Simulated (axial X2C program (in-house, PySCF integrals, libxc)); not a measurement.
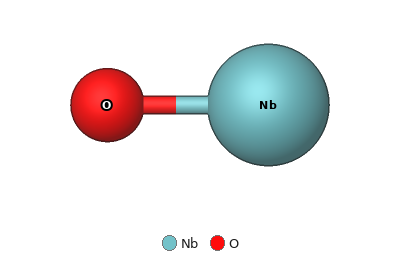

*The molecule at the reference distance of 1.694 Å.*

NbO⁻: relativistic diatomic calculation

NbO⁻, single determinant with Ω = 0 (not the lowest found). The distance is the PBE0 minimum at charge −1. Computed at this level: expectation values, HF and Kohn-Sham, two-component X2C with atomic mean-field Coulomb and Gaunt terms, Nb dyall-acv3z, O dyall-av3z (cores contracted) (axial X2C program (in-house, PySCF integrals, libxc)).

Input:
```
{"zs": [41, 8], "q": -1, "bas": ["dyall-acv3z", "dyall-av3z"], "r0": 1.82, "levels": ["PBE0", "HF", "BHandHLYP", "TPSSh", "BP86"], "nst": 3}
```

The line is the task of a batch: nuclear charges, charge, bases, the levels to run, a first guess of the distance and further settings. This report covers the levels named above. The log is that of the reference distance, started from orbitals converged before.

The run was one of a batch that the task file lists, launched with:
```bash
python <driver script> task.json out
```

The program's output:
```
two-component X2C + atomic mean field  PBE0
basis functions 217  fitting functions 1039  grid points 5073
iter        total energy     max residual
   1      -3892.934211748     7.31e-05
   2      -3892.934211763     6.75e-05
   3      -3892.934211794     1.41e-05
   4      -3892.934211797     7.04e-06
converged
one-electron -5583.18768263  Coulomb 1717.65891430  exact exchange -31.47709894  xc functional -96.64224797  nuclear repulsion 102.46170318  atomic mean-field constant -1.74779973
```

Expectation values by level of theory:

```csv
quantity,PBE0,HF,BHandHLYP,TPSSh,BP86
effective field for an electron dipole moment (GV/cm),–,–,–,–,–
field gradient at the first nucleus (a.u.),−0.00614,0.114,0.0324,−0.163,−0.108
field gradient at the second nucleus (a.u.),−0.323,−0.353,−0.329,−0.352,−0.338
"A∥/gI, first nucleus (MHz)",–,–,–,–,–
"A∥/gI, second nucleus (MHz)",–,–,–,–,–
```

Each column comes from one determinant, in a basis with contracted cores. A dash marks a value that vanishes by symmetry, wasn't computed or didn't converge. The levels disagree widely: the field gradient at the first nucleus runs from −0.163 to 0.114 a.u. These values aren't reliable properties of the molecule.

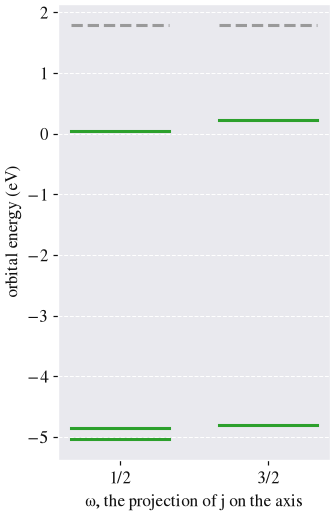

*Orbital energies (PBE0) near the frontier at 1.69 Å, filled (solid) and empty (dashed); the Kramers partners at −ω are degenerate and not drawn.*

The highest filled spinor (3/2; 98 % Nb d) lies at 0.23 eV, the lowest empty one (1/2; 99 % Nb p) at 1.79 eV. A filled level above zero is held only by the finite basis .

Summary:

- outcome: converged; the levels of theory disagree widely; a filled level lies above zero
- hardware: 1 thread of AMD EPYC (Zen 3), 192 GiB of memory available, shared host
- wall time: 6.1 s
- peak memory: 0.39 GiB

Remarks:

The highest filled level (PBE0, up to 0.23 eV) lies above zero. That is common for anions, where the functional's self-interaction leaves the outer electrons unbound; only the finite basis holds them, so such levels depend on it.
